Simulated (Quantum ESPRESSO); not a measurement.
# Near-edge structure at the O K edge of Ti6O (P-31m), part 3 of 4

Aim: the near-edge shape at the O K edge of Ti6O (P-31m), and what the core hole does to it.

Quantum ESPRESSO 7.5; X-ray absorption near-edge structure, plane-wave PAW LDA, one-electron final states by a Lanczos continued fraction.

So far. Step 2 (The field without a hole): The mesh shows no gap, so the system is treated as a metal and the core electron is put at the Fermi level (neutral cell). Step 3 (Spectrum without a core hole, O atom 7): Main maxima below 24 eV (height): 2.4 eV (2.20), 3.6 eV (2.43), 10.8 eV (1.36), 15.2 eV (0.81), 18.7 eV (0.84) and 23.8 eV (0.84).

**8. Spectrum with XCH, O atom 7**

The Lanczos recursion gives the spectrum without computing empty bands; each polarisation needs a run of its own on the full k mesh. xe0 is set between filled and empty states, and states below it are cut, here at the Fermi level, which holds the excited electron. The file of filecore holds the core orbital, taken from the hole-free data set.

xspectra.in reads:

```
&input_xspectra
   calculation='xanes_dipole', edge='K'
   prefix='x', outdir='tmp', xiabs=2, xe0=13.3685
   xonly_plot=.false., x_save_file='xanes.sav'
   xniter=3000, xcheck_conv=20, xerror=0.005
   xcoordcrys=.false., xepsilon(1)=1, xepsilon(2)=0, xepsilon(3)=0
/
&plot
   xnepoint=413, xemin=-10, xemax=45, terminator=.true., cut_occ_states=.true.
   xgamma=0.4
/
&pseudos
   filecore='../O.wfc'
/
&cut_occ
   cut_desmooth=0.1, cut_stepl=0.05, cut_stepu=0.05, cut_ierror=1e-5
/
7 7 3 0 0 0
```

xspectra_1.in, as its differences from xspectra.in of step 8:

```diff
@@ -5,3 +5,3 @@
    xniter=3000, xcheck_conv=20, xerror=0.005
-   xcoordcrys=.false., xepsilon(1)=1, xepsilon(2)=0, xepsilon(3)=0
+   xcoordcrys=.false., xepsilon(1)=0, xepsilon(2)=0, xepsilon(3)=1
 /
```

On the command line:

```
OMP_NUM_THREADS=1 mpirun --oversubscribe --bind-to none -np 4 xspectra.x -nk 4 -in xspectra.in > xspectra.out
```

Output:

```text
     [... banner and references ...]
Reading input_file

     calculation: xanes_dipole

     xepsilon  [cartesian coordinates]:   1.000000   0.000000   0.000000

     xonly_plot: FALSE
        => complete calculation: Lanczos + spectrum plot

     filecore (core-wavefunction file): ../O.wfc

     main plot parameters:
        cut_occ_states: TRUE
        gamma_mode:  constant
        -> using xgamma [eV]:  0.40
        xemin [eV]: -10.00
        xemax [eV]:  45.00
        xnepoint:  413
        xe0 [eV]:  13.368500 (energy zero read in input file)

     WARNING: variable ef_r is obsolete

                      Reading SCF save directory: x.save

     tmp/x.save/

     Exchange-correlation= PZ
                           (   1   1   0   0   0   0   0)

     G-vector sticks info

                           Getting the Fermi energy

     From SCF save directory:
        ehomo [eV]:   13.7282 (highest occupied level)
        elumo [eV]:   13.7370 (lowest occupied level)
        ef    [eV]:   13.7282

     -> ef (in eV) will be written in x_save_file

                           Energy zero of the spectrum

     -> ef will NOT be used as energy zero of the spectrum
       (because xe0 read in input file)

     G-vector sticks info

     bravais-lattice index     =            0
     lattice parameter (alat)  =       9.6943  a.u.
     unit-cell volume          =    1458.0429 (a.u.)^3
     number of atoms/cell      =           14
     number of atomic types    =            3
     number of electrons       =       157.00
     number of Kohn-Sham states=           97
     kinetic-energy cutoff     =      52.0000  Ry
     charge density cutoff     =     560.0000  Ry
     Exchange-correlation= PZ
                           (   1   1   0   0   0   0   0)

     celldm(1)=   9.694295  celldm(2)=   0.000000  celldm(3)=   0.000000
     celldm(4)=   0.000000  celldm(5)=   0.000000  celldm(6)=   0.000000

     crystal axes: (cart. coord. in units of alat)
               a(1) = (   0.500000  -0.866025   0.000000 )
               a(2) = (  -0.500000  -0.866025   0.000000 )
               a(3) = (   0.000000   0.000000  -1.847953 )

     reciprocal axes: (cart. coord. in units 2 pi/alat)
               b(1) = (  1.000000 -0.577350  0.000000 )
               b(2) = ( -1.000000 -0.577350 -0.000000 )
               b(3) = (  0.000000 -0.000000 -0.541139 )

     PseudoPot. #1 for Ti:     Pseudo is Projector augmented-wave + core cor, Zval = 12.0

     ../pp/O.lda-n-kjpaw-1sch.UPF
     Pseudo is Projector augmented-wave + core cor, Zval =  7.0
     Shape of augmentation charge: PSQ
     Using radial grid of 1095 points,  4 beta functions with:
                l(1) =   0
                l(2) =   0
                l(3) =   1
                l(4) =   1
     Q(r) pseudized with 0 coefficients

     ../pp/O.lda-n-kjpaw.UPF
     Pseudo is Projector augmented-wave + core cor, Zval =  6.0
     Shape of augmentation charge: PSQ
     Using radial grid of 1095 points,  4 beta functions with:
                l(1) =   0
                l(2) =   0
                l(3) =   1
                l(4) =   1
     Q(r) pseudized with 0 coefficients

     atomic species   valence    mass     pseudopotential
     Ti               12.00     1.00000     Ti( 1.00)
     O0                7.00     1.00000     O ( 1.00)
     O                 6.00     1.00000     O ( 1.00)

     12 Sym. Ops., with inversion, found

   Cartesian axes

     site n.     atom                  positions (alat units)
         1        Ti     tau(   1) = (  -0.3335000  -0.5776389  -1.1549708  )
         2        Ti     tau(   2) = (  -0.3335000  -0.5776389  -0.2309942  )
         3        Ti     tau(   3) = (   0.1670000  -0.8660254  -1.1549708  )
         4        Ti     tau(   4) = (   0.1670000  -0.8660254  -0.2309942  )
         5        Ti     tau(   5) = (   0.1665000  -0.2883865  -1.1549708  )
[...]
10        Ti     tau(  10) = (   0.3335000  -0.5776389  -0.6929825  )
        11        Ti     tau(  11) = (  -0.1670000  -0.8660254  -1.6169591  )
        12        Ti     tau(  12) = (  -0.1670000  -0.8660254  -0.6929825  )
        13        O0     tau(  13) = (   0.0000000   0.0000000   0.0000000  )
        14        O      tau(  14) = (   0.0000000   0.0000000  -0.9239766  )

     number of k points=   147  Marzari-Vanderbilt smearing, width (Ry)=  0.0150

     Number of k-points >= 100: set verbosity='high' to print them.

     Dense  grid:   326385 G-vectors     FFT dimensions: (  75,  75, 135)

     Smooth grid:    73859 G-vectors     FFT dimensions: (  45,  45,  90)

     The potential is recalculated from file :
     tmp/x.save/charge-density

     Starting wfcs are  128 atomic wfcs
     Checking if some PAW data can be deallocated...

               Reading core wavefunction file for the absorbing atom

     ../O.wfc successfully read

                              Attributing the PAW radii
                     for the absorbing atom [units: Bohr radius]

        PAW proj 1: r_paw(l= 0)= 1.95  (1.5*r_cut)
        PAW proj 2: r_paw(l= 0)= 1.95  (1.5*r_cut)
        PAW proj 3: r_paw(l= 1)= 2.03  (1.5*r_cut)
        PAW proj 4: r_paw(l= 1)= 2.03  (1.5*r_cut)

        NB: The calculation will not necessary use all these r_paw values.
            - For a edge in the electric-dipole approximation,
              only the r_paw(l=1) values are used.
            - For a K edge in the electric-quadrupole approximation,
              only the r_paw(l=2) values are used.

            - For a L2 or L3 edge in the electric-quadrupole approximation,

              all projectors (s, p and d) are used.

     init_gipaw_1: projectors nearly linearly dependent:
     ntyp =  1, l/n1/n2 =  2 2 1  0.99072326

                          Starting XANES calculation
                     in the electric dipole approximation

     Method of calculation based on the Lanczos recursion algorithm
        - STEP 1: Construction of a kpoint-dependent Lanczos basis,
          in which the Hamiltonian is tridiagonal (each 'iter'
          corresponds to the calculation of one more Lanczos vector)
        - STEP 2: Calculation of the cross-section as a continued fraction
          averaged over the k-points.

     ... Begin STEP 1 ...

        Radial transition matrix element(s) used in the calculation of the
        initial vector of the Lanczos basis (|tilde{phi}_abs> normalized)
        | For PAW proj. (l=1) #1: radial matrix element =   0.161351071
        | For PAW proj. (l=1) #2: radial matrix element =   0.207521030

NB: the    37 k-point are not all listed below because npool=  4
        |-------------------------------------------------------------
        ! k-point #     1:  ( 0.0000, -0.0000,  0.0000),  0.0136,   1
        |-------------------------------------------------------------
 okvan= T
        |   Norm of the initial Lanczos vector: 0.11119090E+00
        |   Estimated error at iter     20:   1.00541247
        |   Estimated error at iter     40:   0.52765994
        |   Estimated error at iter     60:   0.07655931
        |   Estimated error at iter     80:   0.11553597
        |   Estimated error at iter    100:   0.09566496
[...]
!   => CONVERGED at iter    300 with error=  0.00383752
        |-------------------------------------------------------------
        ! k-point #     2:  ( 0.0000, -0.0000, -0.1804),  0.0136,   1
        |-------------------------------------------------------------
 okvan= T
        |   Norm of the initial Lanczos vector: 0.11119955E+00
[...]
!   => CONVERGED at iter    260 with error=  0.00404558
        |-------------------------------------------------------------
     [... 34 further k-points ...]
        ! k-point #    37:  (-0.5714, -0.4949,  0.0000),  0.0136,   1
        |-------------------------------------------------------------
 okvan= T
        |   Norm of the initial Lanczos vector: 0.11121015E+00
[...]
|   Estimated error at iter    480:   0.00931787
        |   Estimated error at iter    500:   0.00619035
        |   Estimated error at iter    520:   0.00733739
        !   => CONVERGED at iter    540 with error=  0.00231481

     Results of STEP 1 successfully written in x_save_file
     x_save_file name:
     ->  xanes.sav
     x_save_file version:  2

     ... End STEP 1 ...

     ... Begin STEP 2 ...

     The spectrum is calculated using the following parameters:
        xe0 [eV]:   13.3685
        the occupied states are elimintate from the spectrum
        xemin [eV]: -10.00
        xemax [eV]:  45.00
        xnepoint:  413
        constant broadening parameter [eV]:    0.400
        Core level energy [eV]:  -543.1
         (from electron binding energy of neutral atoms in X-ray data booklet)

     Cross-section successfully written in xanes.dat

     ... End STEP 2 ...

                                END JOB XSpectra
```

Elapsed: 9.2 min, on 4 MPI ranks of Intel Xeon Platinum 8488C (Sapphire Rapids), shared host; peak memory 0.39 GiB; 37 min of CPU time.

The O K spectrum, O atom 7, excited-electron core hole (neutral cell) (energy from the energy zero of the input (xe0, at the border of filled and empty states); intensity scaled to a mean of 1 over the first 20 eV; the points at xe0, where the cut of filled states can leave a spike, are interpolated; polarised curves are means over the symmetry-equivalent atoms):

| E (eV) | isotropic | ε ⊥ c | ε ∥ c |
| --- | --- | --- | --- |
| -2.0 | 0.09 | 0.09 | 0.08 |
| -0.5 | 0.25 | 0.26 | 0.23 |
| 1.0 | 1.76 | 1.85 | 1.57 |
| 2.5 | 2.11 | 1.91 | 2.53 |
| 4.0 | 1.32 | 1.37 | 1.22 |
| 5.5 | 0.79 | 0.81 | 0.74 |
| 7.0 | 0.51 | 0.55 | 0.42 |
| 8.5 | 0.55 | 0.53 | 0.57 |
| 10.0 | 1.14 | 1.02 | 1.39 |
| 11.5 | 0.78 | 0.71 | 0.92 |
| 13.0 | 0.77 | 0.90 | 0.52 |
| 14.5 | 0.84 | 1.02 | 0.49 |
| 16.0 | 0.82 | 0.85 | 0.75 |
| 17.5 | 0.75 | 0.71 | 0.83 |
| 19.0 | 0.68 | 0.69 | 0.67 |
| 20.5 | 0.69 | 0.50 | 1.09 |
| 22.0 | 0.80 | 0.63 | 1.16 |
| 23.5 | 0.92 | 0.99 | 0.80 |
| 25.0 | 0.85 | 0.92 | 0.69 |
| 26.5 | 0.70 | 0.78 | 0.52 |
| 28.0 | 0.60 | 0.68 | 0.45 |
| 29.5 | 0.67 | 0.66 | 0.67 |
| 31.0 | 0.68 | 0.71 | 0.63 |

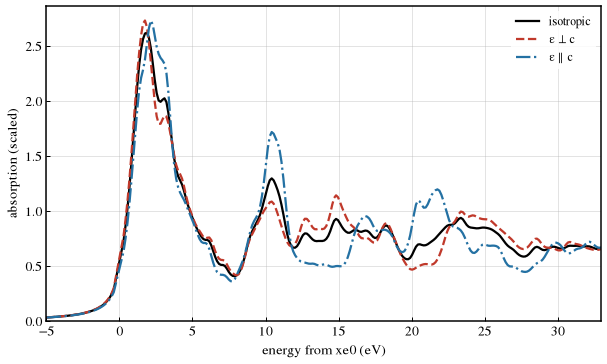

The O K edge, O atom 7, excited-electron core hole (neutral cell): main maxima at 1.9, 10.4 and 23.4 eV.

Main maxima below 24 eV (height): 1.9 eV (2.62), 10.4 eV (1.29), 12.7 eV (0.79), 14.8 eV (0.93), 18.3 eV (0.87) and 23.4 eV (0.94). 

The total-energy difference is 535.92 eV. One term is added: -8.83 eV, since the hole is spin-paired here and a spin-polarised one costs that much less in the free atom (computed apart). The photon energy is then 527.09 eV. The functional leaves an error in such absolute values: in the free atom LDA prices this hole 4.1 eV below PBE (computed apart), and PBE is itself good to a few eV.

**9. Another broadening**

The final state's lifetime shortens with energy, so measured features broaden above the edge; the saved Lanczos coefficients are redrawn with a width that grows.

xspectra_plot.in reads:

```
&input_xspectra
   calculation='xanes_dipole', edge='K'
   prefix='x', outdir='tmp', xiabs=2, xe0=13.3685
   xonly_plot=.true., x_save_file='xanes.sav'
   xniter=3000, xcheck_conv=20, xerror=0.005
   xcoordcrys=.false., xepsilon(1)=1, xepsilon(2)=0, xepsilon(3)=0
/
&plot
   xnepoint=413, xemin=-10, xemax=45, terminator=.true., cut_occ_states=.true.
   gamma_mode='variable', gamma_energy(1)=4, gamma_energy(2)=25, gamma_value(1)=0.3, gamma_value(2)=2.5
/
&pseudos
   filecore='../O.wfc'
/
&cut_occ
   cut_desmooth=0.1, cut_stepl=0.05, cut_stepu=0.05, cut_ierror=1e-5
/
7 7 3 0 0 0
```

On the command line:

```
OMP_NUM_THREADS=1 xspectra.x -in xspectra_plot.in > xspectra_plot.out
```

Output:

```text
     [... banner and references ...]
Reading input_file
     -------------------------------------------------------------------------

     calculation: xanes_dipole

     xonly_plot: TRUE
        => only the spectrum plot

     main plot parameters:
        cut_occ_states: TRUE
        gamma_mode:  variable
        -> first, constant up to point ( 4.00, 0.30) [eV]
        -> then, linear up to point (25.00, 2.50) [eV]
        -> finally, constant up to xemax
        xemin [eV]: -10.00
        xemax [eV]:  45.00
        xnepoint:  413
[...]
xemin [eV]: -10.00
        xemax [eV]:  45.00
        xnepoint:  413
        energy-dependent broadening parameter:
         -> first, constant up to point ( 4.00, 0.30) [eV]
         -> then, linear up to point (25.00, 2.50) [eV]
         -> finally, constant up to xemax
        Core level energy [eV]:  -543.1
         (from electron binding energy of neutral atoms in X-ray data booklet)

     Cross-section successfully written in xanes.dat

     -------------------------------------------------------------------------
                                END JOB XSpectra
     -------------------------------------------------------------------------
[key lines of the parts left out:]
Fermi level [eV]:  13.7282
```

Run time: 4.8 s. Hardware: 1 MPI rank; peak memory 0.05 GiB.

With a Lorentzian half width 0.3 eV up to 4 eV, rising linearly to 2.5 eV at 25 eV, the maxima are 1.9 eV (2.80), 3.1 eV (2.13) and 10.4 eV (1.01).

**10. Cell without a hole, the energy reference**

The cell and mesh change for the next run, so it gets a reference energy of its own.

scf.in reads:

```
&control
   calculation='scf', prefix='x', pseudo_dir='../pp', outdir='tmp', tprnfor=.true.
/
&system
   ibrav=0, nat=7, ntyp=2, nbnd=48
   ecutwfc=52, ecutrho=560
   occupations='smearing', smearing='mv', degauss=0.015
/
&electrons
   conv_thr=7.0e-08, electron_maxstep=120
   mixing_beta=0.5
/
ATOMIC_SPECIES
Ti 1.0 Ti.lda-spn-kjpaw.UPF
O 1.0 O.lda-n-kjpaw.UPF
CELL_PARAMETERS angstrom
  0.00000000 0.00000000 -4.74000000
  2.56500000 -4.44271032 0.00000000
  -2.56500000 -4.44271032 0.00000000
ATOMIC_POSITIONS crystal
Ti   0.25000000 0.00000000 0.66700000
Ti   0.25000000 0.66700000 0.33300000
Ti   0.25000000 0.33300000 0.00000000
Ti   0.75000000 0.00000000 0.33300000
Ti   0.75000000 0.66700000 0.00000000
Ti   0.75000000 0.33300000 0.66700000
O    0.00000000 0.00000000 0.00000000
K_POINTS automatic
5 6 6 0 0 0
```

On the command line:

```
OMP_NUM_THREADS=1 mpirun --oversubscribe --bind-to none -np 4 pw.x -nk 4 -in scf.in > scf.out
```

Output:

```text
     [... banner and references ...]
[banner, memory and clock lines left out]
using ibrav=0 with symmetry is DISCOURAGED, use correct ibrav instead

     G-vector sticks info

     bravais-lattice index     =            0
     lattice parameter (alat)  =       8.9573  a.u.
     unit-cell volume          =     729.0214 (a.u.)^3
     number of atoms/cell      =            7
     number of atomic types    =            2
[...]
atom    3 type  1   force =    -0.00488511    0.00846127   -0.01297792
     atom    4 type  1   force =     0.00488511    0.00846127    0.01297792
     atom    5 type  1   force =     0.00488511   -0.00846127    0.01297792
     atom    6 type  1   force =    -0.00977023    0.00000000    0.01297792
     atom    7 type  2   force =    -0.00000000   -0.00000000    0.00000000

     Total force =     0.039791     Total SCF correction =     0.000302

     XML data file, charge density, pseudopotentials, collected wavefunctions
[key lines of the parts left out:]
!    total energy              =   -1120.94174295 Ry
the Fermi energy is    13.2424 ev
convergence has been achieved in   9 iterations
```

Elapsed: 30 s, on 4 MPI ranks; peak memory 0.28 GiB; 2 min of CPU time.

Reference energy: -141143.274 eV with the cores included.

**11. Cell with XCH, O atom 7**

A smaller cell brings the holes closer; here they are 4.7 Å apart.

Changed against the first core-hole run: supercell atoms from 14 to 7.

Edit scf.in of step 10 so:

```diff
@@ -4,3 +4,3 @@
 &system
-   ibrav=0, nat=7, ntyp=2, nbnd=48
+   ibrav=0, nat=7, ntyp=2, nbnd=49
    ecutwfc=52, ecutrho=560
@@ -14,3 +14,3 @@
 Ti 1.0 Ti.lda-spn-kjpaw.UPF
-O 1.0 O.lda-n-kjpaw.UPF
+O0 1.0 O.lda-n-kjpaw-1sch.UPF
 CELL_PARAMETERS angstrom
@@ -26,3 +26,3 @@
 Ti   0.75000000 0.33300000 0.66700000
-O    0.00000000 0.00000000 0.00000000
+O0   0.00000000 0.00000000 0.00000000
 K_POINTS automatic
```

Output:

```text
     [... banner and references ...]
[banner, memory and clock lines left out]
using ibrav=0 with symmetry is DISCOURAGED, use correct ibrav instead

     G-vector sticks info

     bravais-lattice index     =            0
     lattice parameter (alat)  =       8.9573  a.u.
     unit-cell volume          =     729.0214 (a.u.)^3
     number of atoms/cell      =            7
     number of atomic types    =            2
[...]
atom    3 type  1   force =     0.01575796   -0.02729358   -0.03597647
     atom    4 type  1   force =    -0.01575796   -0.02729358    0.03597647
     atom    5 type  1   force =    -0.01575796    0.02729358    0.03597647
     atom    6 type  1   force =     0.03151591    0.00000000    0.03597647
     atom    7 type  2   force =     0.00000000   -0.00000000    0.00000000

     Total force =     0.117155     Total SCF correction =     0.000222

     XML data file, charge density, pseudopotentials, collected wavefunctions
[key lines of the parts left out:]
!    total energy              =   -1131.29567022 Ry
the Fermi energy is    13.4882 ev
convergence has been achieved in   9 iterations
```

It took 31 s on 4 MPI ranks; peak memory 0.29 GiB.

Energy with the hole: -140607.351 eV, cores included.

(Continued in part 4 of 4.)

[Banner, clock and machine lines of the logs are left out without a mark of their own.]

[Logs are printed without paths, hosts, clocks, repeated set-up lines and the standing remarks that a program may print on its own settings, such as how far it seeks lower states.]

[Hosts, paths, dates, database ids (printed as entryN), source tags and the programs' standing remarks are cut or masked in the printed files.]

[Lists of maxima count a maximum above −3 eV only where it reaches 4 % of the highest in the window and stands out from its surroundings by 2 % of it (1.5 % where it reaches 55 %); shoulders and weaker maxima are passed over, and of the rest the first, up to two pre-edge ones and the few strongest are named.]
